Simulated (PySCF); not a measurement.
# H₃BrN−, a complex of two parts: interaction energy, part 2 of 4

PySCF 2.14.0. Atoms count from 0, parts from 1. Earlier steps stand in the parts before.

## Step 4: Coupled-cluster interaction energy: CCSD(T) and MP2, 2.67 Å

The job: settings as JSON, then the geometry in Å.

```
{"job": {"kind": "intercc", "basis": "aug-cc-pVDZ", "basis_mid": "aug-cc-pVTZ", "basis_large": "aug-cc-pVQZ"}, "charge": -1, "multiplicity": 1, "parts": [{"atoms": "0-3", "charge": 0, "multiplicity": 1}, {"atoms": "4-4", "charge": -1, "multiplicity": 1}]}
N      0.044949    -0.062674     0.299784
H      0.872444    -0.402042    -0.180478
H     -0.722411    -0.620490    -0.097321
H     -0.108286     0.872423    -0.064909
Br    -2.432922    -1.943993    -1.670594
```

With the program's defaults for keys left out, this is: CCSD(T)/aug-cc-pVDZ and MP2/aug-cc-pVTZ, aug-cc-pVQZ counterpoise interaction energy, frozen core, gas phase.

Log:

```text
part 1, own basis, geometry of the cluster: E = -56.2192205031 (as before)

part 2, own basis, geometry of the cluster: E = -2572.5340453779 (as before)

part 1, own basis, relaxed alone: E = -56.2202874122 (as before)

part 2, own basis, relaxed alone: E = -2572.5340453779 (as before)

cluster
final grid: 5376 points
cycle   1  E = -2628.7612450914  dE = -4.739e-03  |g| = 2.540e-02  |ddm| = 2.808e-01
cycle   2  E = -2628.7616521423  dE = -4.071e-04  |g| = 9.295e-03  |ddm| = 6.758e-02
cycle   3  E = -2628.7617189215  dE = -6.678e-05  |g| = 2.942e-03  |ddm| = 2.987e-02
cycle   4  E = -2628.7617252108  dE = -6.289e-06  |g| = 9.693e-04  |ddm| = 9.759e-03
cycle   5  E = -2628.7617256498  dE = -4.390e-07  |g| = 2.504e-04  |ddm| = 2.270e-03
cycle   6  E = -2628.7617256978  dE = -4.797e-08  |g| = 5.691e-05  |ddm| = 1.023e-03
cycle   7  E = -2628.7617256996  dE = -1.865e-09  |g| = 1.952e-05  |ddm| = 2.043e-04
cycle   8  E = -2628.7617256999  dE = -2.437e-10  |g| = 2.718e-06  |ddm| = 9.135e-05
converged SCF energy = -2628.7617256999

part 1 in the basis of the cluster
final grid: 5376 points
cycle   1  E = -56.2192341324  dE = -1.406e-05  |g| = 6.906e-04  |ddm| = 1.164e-01
cycle   2  E = -56.2192343062  dE = -1.737e-07  |g| = 8.256e-05  |ddm| = 1.240e-02
cycle   3  E = -56.2192343101  dE = -3.995e-09  |g| = 8.241e-06  |ddm| = 1.733e-03
cycle   4  E = -56.2192343102  dE = -4.403e-11  |g| = 3.601e-06  |ddm| = 9.144e-05
converged SCF energy = -56.2192343102

part 2 in the basis of the cluster
final grid: 5376 points
cycle   1  E = -2572.5338470623  dE = -1.653e-05  |g| = 8.916e-04  |ddm| = 5.311e-02
cycle   2  E = -2572.5338475136  dE = -4.513e-07  |g| = 2.313e-04  |ddm| = 6.133e-03
cycle   3  E = -2572.5338475627  dE = -4.913e-08  |g| = 1.214e-04  |ddm| = 1.537e-03
cycle   4  E = -2572.5338475684  dE = -5.637e-09  |g| = 2.268e-05  |ddm| = 4.141e-04
cycle   5  E = -2572.5338475692  dE = -8.486e-10  |g| = 5.012e-06  |ddm| = 2.238e-04
converged SCF energy = -2572.5338475692

Interaction energy (kcal/mol)
  counterpoise       -7.475
  uncorrected        -8.557
  dispersion part     0.000
  deformation         0.246
  binding            -7.229

Decomposition of the uncorrected value (kcal/mol)
  electrostatic      -8.124
  Pauli               5.956
  orbital            -3.275
  dispersion          0.000
  correlation        -3.114

Charge of each part in the cluster: -0.015 -0.985
part 1, own basis, geometry of the cluster: E = -56.2228406158 (as before)

part 2, own basis, geometry of the cluster: E = -2572.5363904065 (as before)

part 1, own basis, relaxed alone: E = -56.2239303611 (as before)

part 2, own basis, relaxed alone: E = -2572.5363904065 (as before)

cluster
final grid: 5376 points
cycle   1  E = -2628.7671957188  dE = -4.725e-03  |g| = 2.557e-02  |ddm| = 2.652e-01
cycle   2  E = -2628.7676038954  dE = -4.082e-04  |g| = 9.523e-03  |ddm| = 5.845e-02
cycle   3  E = -2628.7676703721  dE = -6.648e-05  |g| = 3.226e-03  |ddm| = 2.745e-02
cycle   4  E = -2628.7676773481  dE = -6.976e-06  |g| = 1.115e-03  |ddm| = 1.107e-02
cycle   5  E = -2628.7676778398  dE = -4.917e-07  |g| = 2.643e-04  |ddm| = 2.807e-03
cycle   6  E = -2628.7676778973  dE = -5.750e-08  |g| = 4.764e-05  |ddm| = 1.138e-03
cycle   7  E = -2628.7676778990  dE = -1.743e-09  |g| = 1.922e-05  |ddm| = 2.819e-04
cycle   8  E = -2628.7676778992  dE = -1.619e-10  |g| = 3.261e-06  |ddm| = 8.411e-05
converged SCF energy = -2628.7676778992

part 1 in the basis of the cluster
final grid: 5376 points
cycle   1  E = -56.2228433196  dE = -3.416e-06  |g| = 3.042e-04  |ddm| = 8.913e-02
cycle   2  E = -56.2228433617  dE = -4.204e-08  |g| = 3.808e-05  |ddm| = 8.920e-03
cycle   3  E = -56.2228433627  dE = -1.075e-09  |g| = 3.259e-06  |ddm| = 1.193e-03
cycle   4  E = -56.2228433628  dE = -1.124e-11  |g| = 4.152e-07  |ddm| = 5.602e-05
converged SCF energy = -56.2228433628

part 2 in the basis of the cluster
final grid: 5376 points
cycle   1  E = -2572.5361862322  dE = -4.698e-06  |g| = 7.560e-04  |ddm| = 3.451e-02
cycle   2  E = -2572.5361865673  dE = -3.351e-07  |g| = 3.235e-04  |ddm| = 4.085e-03
cycle   3  E = -2572.5361866082  dE = -4.090e-08  |g| = 1.196e-04  |ddm| = 1.270e-03
cycle   4  E = -2572.5361866188  dE = -1.062e-08  |g| = 2.001e-05  |ddm| = 6.718e-04
cycle   5  E = -2572.5361866193  dE = -5.216e-10  |g| = 5.171e-06  |ddm| = 1.621e-04
converged SCF energy = -2572.5361866193

Interaction energy (kcal/mol)
  counterpoise       -7.640
  uncorrected        -8.412
  dispersion part     0.000
  deformation         0.284
  binding            -7.356

Decomposition of the uncorrected value (kcal/mol)
  electrostatic      -8.105
  Pauli               5.940
  orbital            -3.267
  dispersion          0.000
  correlation        -2.980

Charge of each part in the cluster: -0.015 -0.985
part 1 in the basis of the cluster: E(HF) = -56.204584501  E2 = -0.200226823  E(CCSD corr) = -0.215282082  (T) = -0.005574678
part 2 in the basis of the cluster: E(HF) = -2572.462651539  E2 = -0.148372698  E(CCSD corr) = -0.157393027  (T) = -0.003825002
cluster: E(HF) = -2628.675806301  E2 = -0.351135381  E(CCSD corr) = -0.374605991  (T) = -0.009761643

Counterpoise interaction energy (kcal/mol)
  hf_small                  -5.378
  mp2_small                 -6.969
  ccsd_small                -6.590
  ccsdt_small               -6.817
  hf_large                  -5.427
  mp2_large                 -7.640
  hf_middle                 -5.424
  mp2_middle                -7.475
  scs_mp2_large             -7.081
  mp2_limit                 -7.759
  ccsdt_less_mp2             0.152
  ccsdt_limit_estimate      -7.607
  bsse_mp2_large             0.772
```

It took 83 s on 1 thread of Arm Neoverse N1, shared host; peak memory 0.59 GiB.

Contacts at this geometry (a selection, picked against the atoms' radii; other short pairs can be missing):

```
   atoms  distance (Å)  kind (by distance and angle)  angle (°)
H2···Br4          2.67                 hydrogen bond        167
```

```
                 method  interaction energy (kcal/mol)  from CCSD(T), limit estimate (kcal/mol)
         HF/aug-cc-pVDZ                          -5.38                                    +2.23
        MP2/aug-cc-pVDZ                          -6.97                                    +0.64
       CCSD/aug-cc-pVDZ                          -6.59                                    +1.02
    CCSD(T)/aug-cc-pVDZ                          -6.82                                    +0.79
         HF/aug-cc-pVQZ                          -5.43                                    +2.18
        MP2/aug-cc-pVQZ                          -7.64                                    -0.03
    SCS-MP2/aug-cc-pVQZ                          -7.08                                    +0.53
      MP2, extrapolated                          -7.76                                    -0.15
CCSD(T), limit estimate                          -7.61                                        0
```

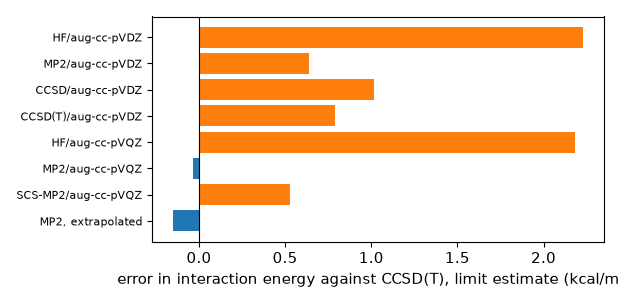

How far each level lands from CCSD(T), limit estimate.

These energies keep the parts at their geometry in the cluster; deforming them to it costs 0.28 kcal/mol (MP2).

## Step 5: Coupled-cluster interaction energy: CCSD(T) and MP2, 2.80 Å

Settings changed since step 4:

```diff
@@ -5,2 +5,2 @@
 H     -0.108286     0.872423    -0.064909
-Br    -2.432922    -1.943993    -1.670594
+Br    -2.514375    -2.007017    -1.745512
```

With the program's defaults for keys left out, this is: CCSD(T)/aug-cc-pVDZ and MP2/aug-cc-pVTZ, aug-cc-pVQZ counterpoise interaction energy, frozen core, gas phase.

Log:

```text
part 1, own basis, geometry of the cluster: E = -56.2192205031 (as before)

part 2, own basis, geometry of the cluster: E = -2572.5340453779 (as before)

part 1, own basis, relaxed alone: E = -56.2202874122 (as before)

part 2, own basis, relaxed alone: E = -2572.5340453779 (as before)

cluster
final grid: 5376 points
cycle   1  E = -2628.7615613582  dE = -3.892e-03  |g| = 2.308e-02  |ddm| = 2.482e-01
cycle   2  E = -2628.7618952518  dE = -3.339e-04  |g| = 8.497e-03  |ddm| = 6.261e-02
cycle   3  E = -2628.7619498849  dE = -5.463e-05  |g| = 2.901e-03  |ddm| = 2.704e-02
cycle   4  E = -2628.7619557548  dE = -5.870e-06  |g| = 9.887e-04  |ddm| = 9.506e-03
cycle   5  E = -2628.7619562021  dE = -4.473e-07  |g| = 2.385e-04  |ddm| = 2.281e-03
cycle   6  E = -2628.7619562482  dE = -4.610e-08  |g| = 5.156e-05  |ddm| = 9.996e-04
cycle   7  E = -2628.7619562497  dE = -1.572e-09  |g| = 1.718e-05  |ddm| = 1.843e-04
cycle   8  E = -2628.7619562499  dE = -1.896e-10  |g| = 2.498e-06  |ddm| = 8.481e-05
converged SCF energy = -2628.7619562499

part 1 in the basis of the cluster
final grid: 5376 points
cycle   1  E = -56.2192329699  dE = -1.288e-05  |g| = 6.430e-04  |ddm| = 1.080e-01
cycle   2  E = -56.2192331295  dE = -1.597e-07  |g| = 7.796e-05  |ddm| = 1.155e-02
cycle   3  E = -56.2192331333  dE = -3.767e-09  |g| = 7.807e-06  |ddm| = 1.648e-03
cycle   4  E = -56.2192331333  dE = -4.120e-11  |g| = 3.337e-06  |ddm| = 9.051e-05
converged SCF energy = -56.2192331333

part 2 in the basis of the cluster
final grid: 5376 points
cycle   1  E = -2572.5338574864  dE = -1.477e-05  |g| = 8.429e-04  |ddm| = 4.979e-02
cycle   2  E = -2572.5338579081  dE = -4.217e-07  |g| = 2.269e-04  |ddm| = 6.034e-03
cycle   3  E = -2572.5338579548  dE = -4.678e-08  |g| = 1.182e-04  |ddm| = 1.521e-03
cycle   4  E = -2572.5338579605  dE = -5.698e-09  |g| = 2.185e-05  |ddm| = 4.342e-04
cycle   5  E = -2572.5338579613  dE = -7.981e-10  |g| = 5.031e-06  |ddm| = 2.176e-04
converged SCF energy = -2572.5338579613

Interaction energy (kcal/mol)
  counterpoise       -7.228
  uncorrected        -8.129
  dispersion part     0.000
  deformation         0.246
  binding            -6.982

Decomposition of the uncorrected value (kcal/mol)
  electrostatic      -7.089
  Pauli               4.199
  orbital            -2.690
  dispersion          0.000
  correlation        -2.549

Charge of each part in the cluster: -0.012 -0.988
part 1, own basis, geometry of the cluster: E = -56.2228406158 (as before)

part 2, own basis, geometry of the cluster: E = -2572.5363904065 (as before)

part 1, own basis, relaxed alone: E = -56.2239303611 (as before)

part 2, own basis, relaxed alone: E = -2572.5363904065 (as before)

cluster
final grid: 5376 points
cycle   1  E = -2628.7675132840  dE = -3.893e-03  |g| = 2.325e-02  |ddm| = 2.409e-01
cycle   2  E = -2628.7678491697  dE = -3.359e-04  |g| = 8.711e-03  |ddm| = 5.432e-02
cycle   3  E = -2628.7679037768  dE = -5.461e-05  |g| = 3.080e-03  |ddm| = 2.478e-02
cycle   4  E = -2628.7679101820  dE = -6.405e-06  |g| = 1.069e-03  |ddm| = 1.023e-02
cycle   5  E = -2628.7679106556  dE = -4.736e-07  |g| = 2.466e-04  |ddm| = 2.513e-03
cycle   6  E = -2628.7679107070  dE = -5.136e-08  |g| = 4.441e-05  |ddm| = 1.073e-03
cycle   7  E = -2628.7679107085  dE = -1.455e-09  |g| = 1.750e-05  |ddm| = 2.503e-04
cycle   8  E = -2628.7679107086  dE = -1.555e-10  |g| = 2.950e-06  |ddm| = 8.016e-05
converged SCF energy = -2628.7679107086

part 1 in the basis of the cluster
final grid: 5376 points
cycle   1  E = -56.2228428556  dE = -2.915e-06  |g| = 2.773e-04  |ddm| = 8.230e-02
cycle   2  E = -56.2228428937  dE = -3.812e-08  |g| = 3.596e-05  |ddm| = 8.369e-03
cycle   3  E = -56.2228428947  dE = -1.007e-09  |g| = 3.040e-06  |ddm| = 1.116e-03
cycle   4  E = -56.2228428947  dE = -9.507e-12  |g| = 4.009e-07  |ddm| = 4.909e-05
converged SCF energy = -56.2228428947

part 2 in the basis of the cluster
final grid: 5376 points
cycle   1  E = -2572.5361976983  dE = -4.348e-06  |g| = 7.225e-04  |ddm| = 3.141e-02
cycle   2  E = -2572.5361980150  dE = -3.167e-07  |g| = 3.081e-04  |ddm| = 3.843e-03
cycle   3  E = -2572.5361980540  dE = -3.902e-08  |g| = 1.162e-04  |ddm| = 1.221e-03
cycle   4  E = -2572.5361980642  dE = -1.020e-08  |g| = 1.944e-05  |ddm| = 6.529e-04
cycle   5  E = -2572.5361980647  dE = -5.052e-10  |g| = 5.206e-06  |ddm| = 1.614e-04
converged SCF energy = -2572.5361980647

Interaction energy (kcal/mol)
  counterpoise       -7.360
  uncorrected        -8.010
  dispersion part     0.000
  deformation         0.284
  binding            -7.076

Decomposition of the uncorrected value (kcal/mol)
  electrostatic      -7.069
  Pauli               4.191
  orbital            -2.693
  dispersion          0.000
  correlation        -2.440

Charge of each part in the cluster: -0.013 -0.987
part 1 in the basis of the cluster: E(HF) = -56.204579403  E2 = -0.200204695  E(CCSD corr) = -0.215261735  (T) = -0.005571494
part 2 in the basis of the cluster: E(HF) = -2572.462636078  E2 = -0.148162707  E(CCSD corr) = -0.157164071  (T) = -0.003794466
cluster: E(HF) = -2628.676039043  E2 = -0.350454643  E(CCSD corr) = -0.374028799  (T) = -0.009670980

Counterpoise interaction energy (kcal/mol)
  hf_small                  -5.537
  mp2_small                 -6.847
  ccsd_small                -6.543
  ccsdt_small               -6.734
  hf_large                  -5.566
  mp2_large                 -7.360
  hf_middle                 -5.563
  mp2_middle                -7.228
  scs_mp2_large             -6.899
  mp2_limit                 -7.455
  ccsdt_less_mp2             0.113
  ccsdt_limit_estimate      -7.343
  bsse_mp2_large             0.650
```

Run time: 83 s. Hardware: 1 thread of Arm Neoverse N1, shared host; peak memory 0.59 GiB.

Contacts at this geometry (a selection, picked against the atoms' radii; other short pairs can be missing):

```csv
atoms,distance (Å),kind (by distance and angle),angle (°)
H2···Br4,2.80,hydrogen bond,167
```

Differences are taken before rounding.

| method | interaction energy (kcal/mol) | from CCSD(T), limit estimate (kcal/mol) |
| --- | --- | --- |
| HF/aug-cc-pVDZ | -5.54 | +1.81 |
| MP2/aug-cc-pVDZ | -6.85 | +0.50 |
| CCSD/aug-cc-pVDZ | -6.54 | +0.80 |
| CCSD(T)/aug-cc-pVDZ | -6.73 | +0.61 |
| HF/aug-cc-pVQZ | -5.57 | +1.78 |
| MP2/aug-cc-pVQZ | -7.36 | -0.02 |
| SCS-MP2/aug-cc-pVQZ | -6.90 | +0.44 |
| MP2, extrapolated | -7.46 | -0.11 |
| CCSD(T), limit estimate | -7.34 | 0 |

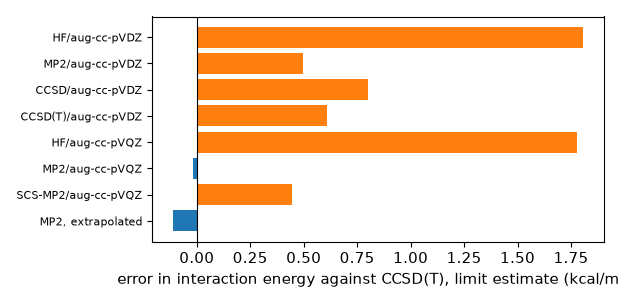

How far each level lands from CCSD(T), limit estimate.

These energies keep the parts at their geometry in the cluster; deforming them to it costs 0.28 kcal/mol (MP2).

(Continued in part 3 of 4.)
